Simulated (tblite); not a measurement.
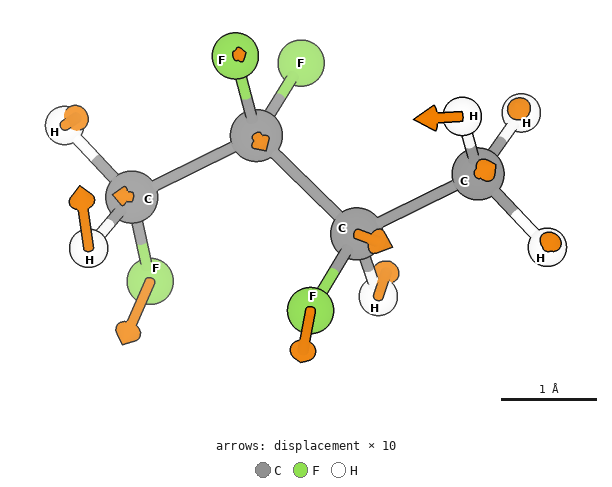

This is a relaxation of C4H6F4. The starting structure is drawn; orange arrows show the displacements, magnified 10 times. The two geometries are superimposed by the best rigid fit.

The picture is a ball-and-stick view, seen from a free direction.

The calculation used GFN2-xTB geometry optimisation, gas phase in tblite 0.8.0. 

**What happened in the run?**

After 51 geometry steps the energy has fallen by 0.062 eV. An F atom moves most after the best rigid fit: 0.11 Å. Largest moves by element: F 0.11 Å, H 0.10 Å, C 0.05 Å. Among the contacts that change: C–F 1.344 → 1.360 Å, C–C 1.503 → 1.518 Å, C–H 1.100 → 1.086 Å, C–C 1.519 → 1.532 Å. Bond angles that change, for instance: C–C–H 108.8° → 112.1°, H–C–H 108.5° → 111.3°, C–C–H 110.4° → 107.9°.

Time and hardware: the GFN2-xTB geometry optimisation behind this (14 atoms in its input) took 0.4 s of wall time on one thread of Arm Neoverse N1, with a peak memory of 0.18 GiB. The host was shared with other jobs.
